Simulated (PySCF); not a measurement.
## Excited-state calculation, with input and output: C2H7ClGeO

- system: C2H7ClGeO, SMILES C[O][GeH2][CH2]Cl
- method: TDDFT HCTH407/aug-cc-pVDZ, vertical, gas phase, core orbitals frozen in the response (PySCF 2.14.0)

The geometry comes from this level: GFN2-xTB. It belongs to a series of runs on one base structure; here: HCTH407/aug-cc-pVDZ; 12 states; guess vsap.

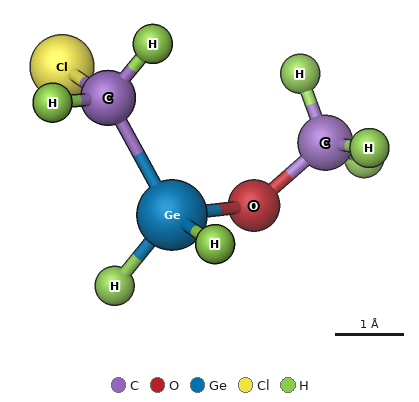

The structure (ball-and-stick view, seen at a tilt). Sticks mark near contacts. Bond lengths as drawn: C–Cl 1.78 Å, C–Ge 2.00 Å, C–H 1.09 Å, C–O 1.41 Å, Ge–H 1.49 to 1.52 Å and Ge–O 1.75 Å.

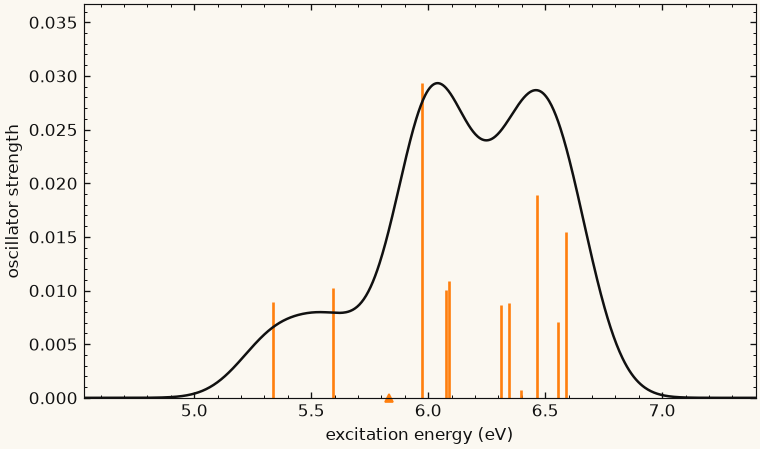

Computed excitations as sticks (degenerate states added up, dark ones marked on the axis), with a Gaussian envelope of 0.35 eV full width at half maximum, scaled to the tallest. Of the 12 states the lowest lies at 5.34 eV (f = 0.009); the strongest line is at 5.97 eV, or 208 nm (f = 0.029).

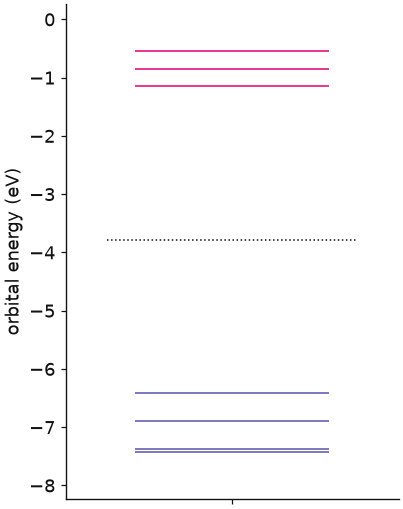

Orbital energies near the frontier; the dotted line parts filled from empty levels, and levels within 0.02 eV of each other stand side by side. Highest filled −6.42 eV, lowest empty −1.14 eV, 5.28 eV apart.

These pictures come from the run below.

### The input
```
{"job": {"kind": "uv", "xc": "HCTH407", "basis": "aug-cc-pVDZ", "nstates": 12, "ntriplets": 5, "tda": false, "scf": {"guess": "vsap"}}, "charge": 0, "multiplicity": 1}
C     -1.883673     0.500437     0.008899
O     -1.140948    -0.676548     0.250760
Ge     0.455422    -1.059671    -0.343296
C      1.758904     0.373381     0.147348
Cl     1.711671     0.536863     1.915835
H     -1.381151     1.381263     0.416632
H     -2.057193     0.655588    -1.058967
H     -2.844623     0.378508     0.510359
H      0.422714    -1.222327    -1.854381
H      0.676214    -2.338701     0.390621
H      1.503727     1.341977    -0.279837
H      2.780135     0.128545    -0.129999
```

The first line tells a small driver script what to run in PySCF; the rest is the geometry in Å.

Launched with:
```bash
OMP_NUM_THREADS=1 python <driver script> task.json out
```

### Log
```
final grid: 96016 points
cycle   1  E = -2681.0667909860  dE =  1.155e+01  |g| = 5.171e+00  |ddm| = 6.078e+01
cycle   2  E = -2651.4352736163  dE =  2.963e+01  |g| = 1.084e+01  |ddm| = 6.587e+01
cycle   3  E = -2687.8948871655  dE = -3.646e+01  |g| = 4.802e+00  |ddm| = 2.518e+01
cycle   4  E = -2685.5640093665  dE =  2.331e+00  |g| = 4.043e+00  |ddm| = 1.321e+01
cycle   5  E = -2693.5660966146  dE = -8.002e+00  |g| = 1.200e+00  |ddm| = 1.208e+01
cycle   6  E = -2693.8417904624  dE = -2.757e-01  |g| = 8.107e-01  |ddm| = 4.095e+00
cycle   7  E = -2693.9589316980  dE = -1.171e-01  |g| = 4.810e-01  |ddm| = 2.121e+00
cycle   8  E = -2694.0135729401  dE = -5.464e-02  |g| = 6.241e-02  |ddm| = 7.639e-01
cycle   9  E = -2694.0142245826  dE = -6.516e-04  |g| = 3.899e-02  |ddm| = 1.725e-01
cycle  10  E = -2694.0145767228  dE = -3.521e-04  |g| = 6.075e-03  |ddm| = 7.094e-02
cycle  11  E = -2694.0145864477  dE = -9.725e-06  |g| = 1.766e-03  |ddm| = 1.881e-02
cycle  12  E = -2694.0145872816  dE = -8.339e-07  |g| = 3.630e-04  |ddm| = 5.332e-03
cycle  13  E = -2694.0145873183  dE = -3.672e-08  |g| = 1.168e-04  |ddm| = 1.150e-03
cycle  14  E = -2694.0145873220  dE = -3.619e-09  |g| = 2.846e-05  |ddm| = 2.952e-04
cycle  15  E = -2694.0145873222  dE = -2.401e-10  |g| = 2.937e-06  |ddm| = 6.418e-05
converged SCF energy = -2694.0145873222

Static polarisability (au): isotropic 76.250, principal 67.931 76.231 84.589

Singlet excitations
state   eV       nm        f      main configurations
  1   5.3387    232.2   0.00890   H->L 0.98
  2   5.5938    221.6   0.01022   H->L+1 0.98
  3   5.8345    212.5   0.00010   H-1->L 0.87, H->L+2 0.10
  4   5.9742    207.5   0.02933   H->L+2 0.79, H-1->L+1 0.10
  5   6.0763    204.0   0.01002   H->L+3 0.95
  6   6.0904    203.6   0.01088   H-1->L+1 0.87
  7   6.3119    196.4   0.00864   H-2->L 0.68, H-3->L 0.18, H-1->L+2 0.08
  8   6.3434    195.5   0.00887   H->L+4 0.97
  9   6.3959    193.8   0.00071   H-3->L 0.65, H-2->L 0.24
 10   6.4639    191.8   0.01887   H-1->L+2 0.73, H-3->L 0.12, H-2->L+1 0.10
 11   6.5546    189.2   0.00710   H-2->L+1 0.61, H-1->L+3 0.24
 12   6.5876    188.2   0.01543   H-1->L+3 0.73, H-2->L+1 0.20

Triplet excitations (Tamm-Dancoff, eV): 5.2162 5.5590 5.6405 5.8029 5.9979
```

### Summary

```csv
quantity,value
outcome,converged
total energy,−2694.014587 hartree
HOMO,−6.42 eV
LUMO,−1.14 eV
dipole moment,2.24 D
mean polarisability,76.25 a.u.
lowest singlet excitation,5.34 eV
hardware,"1 CPU thread, shared host"
wall time,51 s
peak memory,0.61 GiB
```

### Notes

Settings noted for this run: HCTH407/aug-cc-pVDZ; 12 states; guess vsap. Spin–orbit coupling is left out, which matters for the heavy atoms.

Hardware: one thread of Intel Xeon Platinum 8488C. The machine was shared with other jobs.
